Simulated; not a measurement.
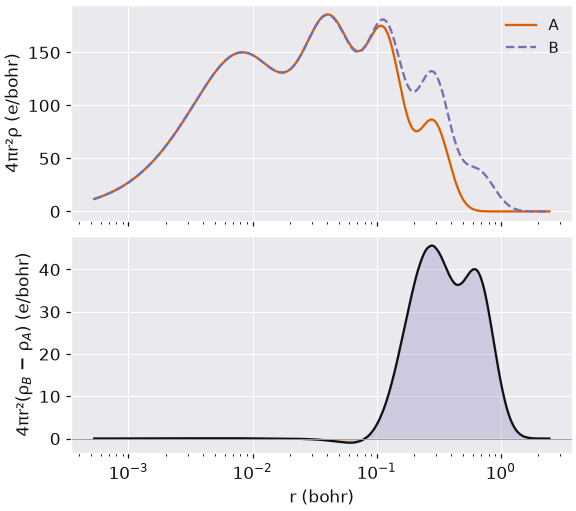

Two charge states of americium were computed: Am¹⁷⁺ in [Xe] 4f14 5d10; Am⁴⁹⁺ in [Kr] 4d10. Computed with the in-house radial solver: Dirac Kohn-Sham, exchange-only PBE, spin-unpolarised, spherical densities, finite nucleus.

The plot shows both radial densities and the radial density of run B less that of run A; on the logarithmic r axis, areas aren't charges.

Q: Which run is A and which is B? Where does the charge move?

Answer: A is Am⁴⁹⁺ in [Kr] 4d10; B is Am¹⁷⁺ in [Xe] 4f14 5d10. B holds 32 electrons more than A where the difference is positive (most at r = 0.28 bohr) and hardly less anywhere, a net change of +32. The energy of B less that of A is −41.75 keV.

Timing: of two timed runs behind this, the shorter needed 0.1 s of wall time and the longer 0.16 s, on one thread (processor not recorded).
